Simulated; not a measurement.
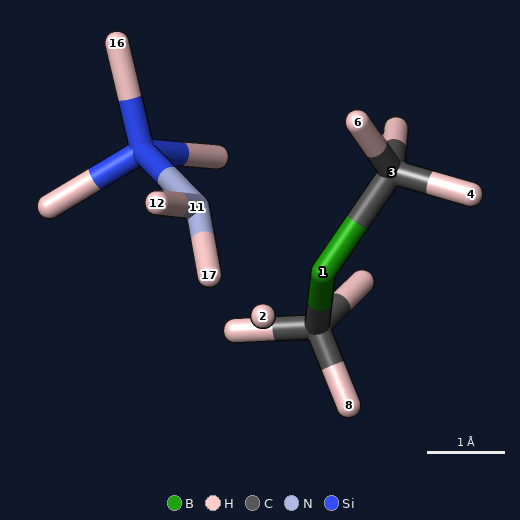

Figure 1. The structure as given in the input (stick view, seen at a tilt; atoms are numbered from 1 in the order of the input). Bond lengths as drawn: B–C 1.60 Å, C–H 1.11 Å, H–N 1.06 to 1.30 Å, H–Si 1.46 Å and N–Si 1.82 Å.

## C$_{2}$H$_{12}$BNSi: geometry relaxation (part 1 of 2)

C$_{2}$H$_{12}$BNSi, computed with RKS B3LYP-D4/def2-SVP.

The input holds or restrains some coordinates. It belongs to a series of runs on one base structure; here: pulled along the bonds that form and break, towards end B. Figures and captions count atoms from 1; the log counts them from 0 in places.

## The program's output
```
The last accepted step is kept in [file] (removed where the run ends without a failure and the disk answers)
Engine: dft, aarch64-unknown-linux-gnu
Functional definition: B3LYP
  parameter a0 = 0.2
  parameter ax = 0.72
  parameter ac = 0.81
  exchange = (1 - a0 - ax)*slater_x + ax*b88_x + a0*exact_x
  correlation = (1 - ac)*vwn_rpa_c + ac*lyp_c
1490 factors; integrals over basis functions are off by at most 4.2e-4 eV
mean field evaluation 1: about -12291.9830 eV, gradient 7.6e1 eV
mean field evaluation 2: about -12270.2992 eV, gradient 1.2e2 eV
mean field evaluation 4: about -12305.1085 eV, gradient 6.4e0 eV
mean field evaluation 8: about -12305.2387 eV, gradient 3.4e-1 eV
mean field evaluation 16: about -12305.2391 eV, gradient 4.7e-5 eV
mean field -12305.23907001 eV, -452.2091950321 hartree, gradient 4.7e-5 eV, S^2 0.000000; 0 other end points of the search recorded, 0 dependent functions left out
the calculation of the forces begins
reference -12305.23935870 eV, -452.2092056412 hartree; 25, 25 occupied and 109, 109 virtual orbitals, 1490 factors
relax step   1: F+E_penalty+E_count = -12305.83957451 eV  Δ(F+E_penalty+E_count) = +0.000e0 eV  max|allowed force component| = 4.408e0 eV/Å  E_restraint = 26.79654310 eV  max|allowed force component, restraints' pulls added| = 2.677e1 eV/Å  Δτ_max = 0.0000 Å  (27 SCF iters, accepted)
  distance B 0 - N 10 = 1.8500 Å
  distance H 16 - H 1 = 0.8981 Å
  distance B 0 - H 1 = 1.5400 Å
  distance H 16 - N 10 = 1.3023 Å
these checks for a lower state are left out or cut short: starts, cluster_reference, orbital_swaps, neighbouring_geometries, increment
1490 factors; integrals over basis functions are off by at most 7.2e-4 eV
mean field -12306.29800546 eV, -452.2481101924 hartree, gradient 9.7e-6 eV, S^2 0.000000; 0 other end points of the search recorded, 0 dependent functions left out
[... from here on the field's lines of each further geometry are left out, up to the last ...]
relax step   2: F+E_penalty+E_count = -12306.89437973 eV  Δ(F+E_penalty+E_count) = -1.055e0 eV  max|allowed force component| = 5.341e0 eV/Å  E_restraint = 11.60734231 eV  max|allowed force component, restraints' pulls added| = 1.737e1 eV/Å  Δτ_max = 0.1933 Å  (36 SCF iters, accepted)
relax step   3: F+E_penalty+E_count = -12307.82948817 eV  Δ(F+E_penalty+E_count) = -9.351e-1 eV  max|allowed force component| = 4.170e0 eV/Å  E_restraint = 3.07330049 eV  max|allowed force component, restraints' pulls added| = 8.601e0 eV/Å  Δτ_max = 0.1948 Å  (33 SCF iters, accepted)
relax step   4: F+E_penalty+E_count = -12308.85026336 eV  Δ(F+E_penalty+E_count) = -1.021e0 eV  max|allowed force component| = 3.278e0 eV/Å  E_restraint = 0.23265053 eV  max|allowed force component, restraints' pulls added| = 3.047e0 eV/Å  Δτ_max = 0.1967 Å  (28 SCF iters, accepted)
relax step   5: F+E_penalty+E_count = -12309.56328959 eV  Δ(F+E_penalty+E_count) = -7.130e-1 eV  max|allowed force component| = 2.441e0 eV/Å  E_restraint = 0.12063076 eV  max|allowed force component, restraints' pulls added| = 3.250e0 eV/Å  Δτ_max = 0.1954 Å  (28 SCF iters, accepted)
relax step   6: F+E_penalty+E_count = -12309.89792157 eV  Δ(F+E_penalty+E_count) = -3.346e-1 eV  max|allowed force component| = 1.642e0 eV/Å  E_restraint = 0.08858578 eV  max|allowed force component, restraints' pulls added| = 8.376e-1 eV/Å  Δτ_max = 0.1943 Å  (27 SCF iters, accepted)
relax step   7: F+E_penalty+E_count = -12310.10468427 eV  Δ(F+E_penalty+E_count) = -2.068e-1 eV  max|allowed force component| = 1.813e0 eV/Å  E_restraint = 0.09692467 eV  max|allowed force component, restraints' pulls added| = 7.087e-1 eV/Å  Δτ_max = 0.1948 Å  (28 SCF iters, accepted)
relax step   8: F+E_penalty+E_count = -12310.21302451 eV  Δ(F+E_penalty+E_count) = -1.083e-1 eV  max|allowed force component| = 1.616e0 eV/Å  E_restraint = 0.10851810 eV  max|allowed force component, restraints' pulls added| = 5.794e-1 eV/Å  Δτ_max = 0.2000 Å  (29 SCF iters, accepted)
relax step   9: F+E_penalty+E_count = -12310.28955643 eV  Δ(F+E_penalty+E_count) = -7.653e-2 eV  max|allowed force component| = 1.880e0 eV/Å  E_restraint = 0.08785984 eV  max|allowed force component, restraints' pulls added| = 6.607e-1 eV/Å  Δτ_max = 0.1954 Å  (27 SCF iters, accepted)
relax step  10: F+E_penalty+E_count = -12310.40310542 eV  Δ(F+E_penalty+E_count) = -1.135e-1 eV  max|allowed force component| = 1.798e0 eV/Å  E_restraint = 0.09931820 eV  max|allowed force component, restraints' pulls added| = 3.622e-1 eV/Å  Δτ_max = 0.2000 Å  (27 SCF iters, accepted)
relax step  11: F+E_penalty+E_count = -12310.48173364 eV  Δ(F+E_penalty+E_count) = -7.863e-2 eV  max|allowed force component| = 1.930e0 eV/Å  E_restraint = 0.12474130 eV  max|allowed force component, restraints' pulls added| = 5.730e-1 eV/Å  Δτ_max = 0.1961 Å  (27 SCF iters, accepted)
relax step  12: F+E_penalty+E_count = -12310.52437363 eV  Δ(F+E_penalty+E_count) = -4.264e-2 eV  max|allowed force component| = 1.709e0 eV/Å  E_restraint = 0.13253443 eV  max|allowed force component, restraints' pulls added| = 8.145e-1 eV/Å  Δτ_max = 0.1917 Å  (27 SCF iters, accepted)
relax step  13: F+E_penalty+E_count = -12310.51642667 eV  Δ(F+E_penalty+E_count) = +7.947e-3 eV  max|allowed force component| = 2.059e0 eV/Å  E_restraint = 0.10520751 eV  max|allowed force component, restraints' pulls added| = 4.251e-1 eV/Å  Δτ_max = 0.2000 Å  (27 SCF iters, accepted)
the calculation of the forces begins
reference -12309.97417138 eV, -452.3832067981 hartree; 25, 25 occupied and 109, 109 virtual orbitals, 1490 factors
relax step  14: F+E_penalty+E_count = -12310.53721594 eV  Δ(F+E_penalty+E_count) = -2.079e-2 eV  max|allowed force component| = 1.818e0 eV/Å  E_restraint = 0.11036432 eV  max|allowed force component, restraints' pulls added| = 7.518e-2 eV/Å  Δτ_max = 0.1575 Å  (28 SCF iters, accepted)
```

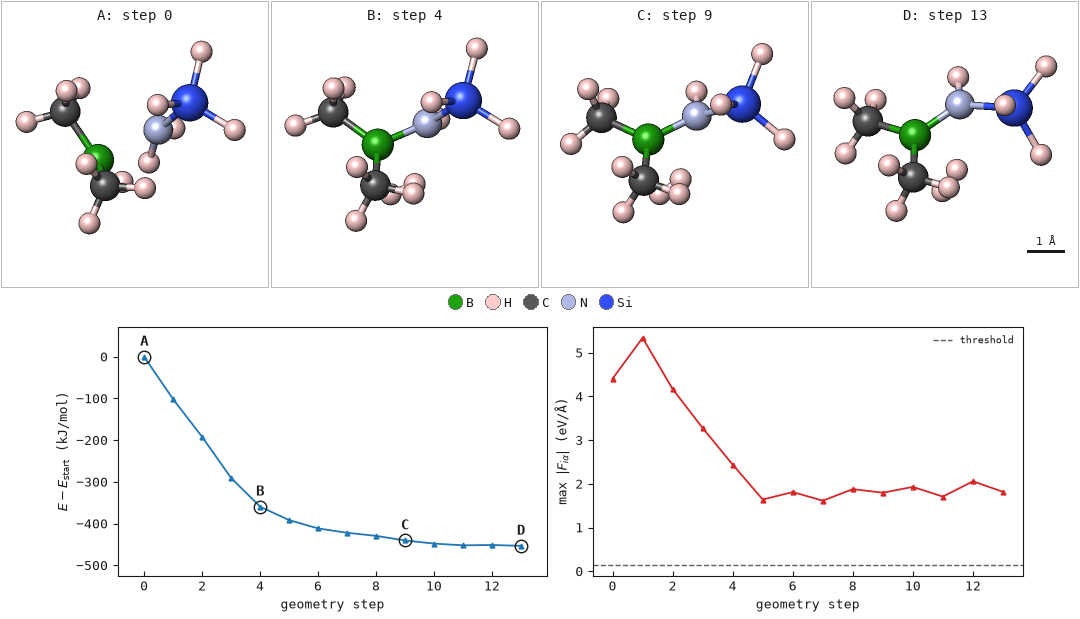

Figure 2. Frames of the restrained relaxation (ball-and-stick view, seen at an oblique angle) above the curves, on which the letters mark them (the first geometry is step 0 here and step 1 in the log).

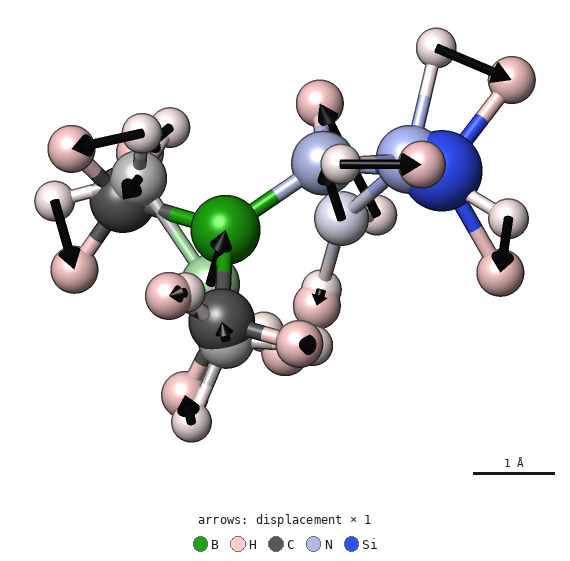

Figure 3. Start (faint) and end (solid) with the displacements as black arrows, at true length (ball-and-stick view, seen at an oblique angle). The two geometries are laid on each other by the best rigid fit. After 13 geometry steps the energy has fallen by 453.3 kJ/mol. The largest force component goes from 4.4 to 1.8 eV/Å. The largest move after the best rigid fit is that of H12, 1.75 Å. By element the largest moves are H 1.75 Å, N 0.89 Å, B 0.82 Å, C 0.44 Å, Si 0.42 Å. Among the contacts that change: N11–H17 1.302 → 2.271 Å, B1–N11 1.850 → 1.488 Å, H2–H17 0.898 → 0.718 Å, N11–Si13 1.820 → 1.752 Å. Among the angles that change: B1–C7–H9 109.5° → 115.6°, B1–C3–H6 109.5° → 114.2°, H12–N11–Si13 120.0° → 116.0°. (Atoms are counted from 1 in the order of the input.)

```
  distance B 0 - N 10 = 1.4883 Å
  distance H 16 - H 1 = 0.7175 Å
  distance B 0 - H 1 = 2.4009 Å
  distance H 16 - N 10 = 2.2712 Å
1490 factors; integrals over basis functions are off by at most 5.1e-4 eV
mean field -12309.97387707 eV, -452.3831959825 hartree, gradient 1.5e-5 eV, S^2 0.000000; 1 other end points of the search recorded, 0 dependent functions left out
the calculation of the forces begins
reference -12309.97417138 eV, -452.3832067981 hartree; 25, 25 occupied and 109, 109 virtual orbitals, 1490 factors
Total energy: -12310.53751024 eV, -452.4039091194 hartree
Atom 0 at     0.184723     0.604601    -0.517696 Å, force     0.392634     1.818208     0.107150 eV/Å
Atom 1 at    -0.280682     0.101658     1.783321 Å, force    -0.504502    -1.679831     0.728047 eV/Å
Atom 2 at     1.439768    -0.354869    -0.522418 Å, force     0.016117     0.041619    -0.025381 eV/Å
Atom 3 at     1.195968    -1.381221    -0.205428 Å, force    -0.008486    -0.014388     0.007220 eV/Å
Atom 4 at     1.799555    -0.428597    -1.566279 Å, force     0.013825    -0.033999    -0.008219 eV/Å
Atom 5 at     2.287284     0.005679     0.083476 Å, force    -0.012470     0.007737    -0.003498 eV/Å
Atom 6 at    -1.236536     0.087013    -0.970482 Å, force    -0.023378     0.006747    -0.052554 eV/Å
Atom 7 at    -1.494800    -0.861205    -0.470282 Å, force     0.013647    -0.001675     0.017139 eV/Å
Atom 8 at    -2.071084     0.788419    -0.814466 Å, force    -0.003727     0.012331    -0.004265 eV/Å
Atom 9 at    -1.200711    -0.145788    -2.051825 Å, force    -0.005207     0.017919     0.015390 eV/Å
Atom 10 at     0.389114     2.046724    -0.211815 Å, force    -0.210385    -1.570169    -0.644393 eV/Å
Atom 11 at     1.334716     2.322993     0.039824 Å, force     0.028463    -0.040174    -0.024030 eV/Å
Atom 12 at    -0.788498     3.339651    -0.308904 Å, force    -0.067527    -0.027745     0.045282 eV/Å
Atom 13 at    -1.449964     3.399066    -1.644148 Å, force     0.011822     0.019378    -0.008942 eV/Å
Atom 14 at    -1.858928     3.181804     0.719857 Å, force    -0.031358     0.001401     0.003817 eV/Å
Atom 15 at    -0.076423     4.623555    -0.048516 Å, force     0.031987     0.000378    -0.023170 eV/Å
Atom 16 at    -0.093903     0.770818     1.603983 Å, force     0.358542     1.442261    -0.129594 eV/Å
Dipole moment:     0.162729    -0.003071     0.005213 e Å
```

## Trajectory as extended XYZ (Å, eV, eV/Å), 13 of the 14 frames kept, from step=1 to step=14
```
17
Properties=species:S:1:pos:R:3:forces:R:3 step=1 energy=-12305.83957
B     0.0000    0.0000    0.0000    0.8724   4.4075   0.3305
H     0.0000    0.0000    1.5400    0.0169  -3.4200  -0.1359
C     1.3856    0.0000   -0.8000    0.2944  -1.5268   1.1233
H     1.7152   -1.0462   -0.9702    0.3147   0.2089  -0.3502
H     1.2491    0.5080   -1.7774   -0.1094  -0.1169   0.3158
H     2.1552    0.5381   -0.2082   -0.1073  -0.3352  -0.3814
C    -1.3856    0.0000   -0.8000   -0.2322  -1.0494   1.0922
H    -1.9458   -0.9305   -0.5708   -0.2187   0.2430  -0.3464
H    -1.9898    0.8797   -0.4946   -0.0651  -0.5818  -0.1468
H    -1.1839    0.0508   -1.8903   -0.0594  -0.1045   0.3875
N     0.0829    1.7537    0.5833   -0.2342   1.9030  -0.1647
H     0.4765    1.9752    1.5423    0.7838   1.5735  -1.5593
Si   -0.5112    3.0986   -0.4893    0.6818  -1.2187   1.8440
H    -0.8669    2.5573   -1.7978   -0.0170  -0.2228  -0.3782
H    -1.6857    3.7210    0.1147   -0.5796   0.4627   0.0833
H     0.5416    4.0978   -0.6466    0.3995   0.5127  -0.1138
H     0.0424    0.8968    1.5631   -1.7406  -0.7355  -1.6000
17
Properties=species:S:1:pos:R:3:forces:R:3 step=2 energy=-12306.89438
B     0.0105    0.1275   -0.1234    0.3494   5.3410   0.1203
H     0.0011   -0.0262    1.7310    0.0502  -1.9323   0.7313
C     1.4018   -0.0095   -0.8047    0.4985  -1.4248   0.9063
H     1.7198   -1.0496   -0.9746    0.2601  -0.0389  -0.3693
H     1.2524    0.5054   -1.7752    0.0628  -0.0759   0.1842
H     2.1572    0.5344   -0.2117    0.0080  -0.2133  -0.3252
C    -1.3970   -0.0052   -0.8022   -0.1963  -0.7577   0.7421
H    -1.9485   -0.9320   -0.5725   -0.1001   0.0125  -0.2314
H    -1.9941    0.8731   -0.4969   -0.1619  -0.4910  -0.1539
H    -1.1883    0.0489   -1.8877   -0.2276  -0.1625   0.1532
N     0.1033    1.7971    0.4719    0.2288  -0.0611   0.9676
H     0.4757    1.9895    1.4916   -0.3769   0.4056  -3.0714
Si   -0.5144    3.1128   -0.4929    0.7216  -0.7263   0.9809
H    -0.8669    2.5560   -1.8019   -0.1096  -0.0340  -0.4505
H    -1.6934    3.7271    0.1161   -0.5980   0.5043   0.0728
H     0.5466    4.1056   -0.6484    0.2742   0.7262  -0.2067
H     0.0138    0.7452    1.6796   -0.6832  -1.0718  -0.0504
17
Properties=species:S:1:pos:R:3:forces:R:3 step=3 energy=-12307.82949
B     0.0164    0.2816   -0.2335    0.2945   4.0913   0.7320
H    -0.0018   -0.0653    1.8720    0.0042  -4.1701   0.8707
C     1.4112   -0.0222   -0.7993    0.3447  -0.7686   0.4014
H     1.7214   -1.0541   -0.9783    0.0840  -0.2676  -0.2686
H     1.2561    0.5023   -1.7709    0.3580  -0.1187   0.1086
H     2.1587    0.5322   -0.2155    0.1714  -0.1379  -0.2587
C    -1.4014   -0.0098   -0.7988   -0.0019  -0.0422   0.1505
H    -1.9470   -0.9344   -0.5725    0.1349  -0.1483  -0.0346
H    -1.9978    0.8665   -0.4992   -0.3888  -0.4103  -0.2139
H    -1.1937    0.0453   -1.8856   -0.4554  -0.1641  -0.0061
N     0.1292    1.8336    0.3638    0.8539  -2.4181   3.0984
H     0.4585    1.9839    1.4327   -0.5943  -0.0193  -3.8333
Si   -0.5102    3.1181   -0.4948   -0.1146   0.7491  -0.3350
H    -0.8694    2.5575   -1.8085   -0.1350   0.1181  -0.4304
H    -1.6998    3.7331    0.1160   -0.4614   0.4153   0.0701
H     0.5486    4.1174   -0.6529    0.1928   0.7606  -0.1955
H     0.0007    0.6146    1.8235   -0.2870   2.5306   0.1443
```

Time and hardware: the B3LYP-D4/def2-SVP relaxation behind this (17 atoms in its input) needed 38 s on 4 threads of Arm Neoverse V1, with a peak memory of 0.37 GiB. Command: `dft run input.yaml --threads 4 --pin off --max-ram 5120MiB --backend cpu --events-out ev --progress --plain --runs-dir out`. The host was shared, so the time is rough. The program was a development build.
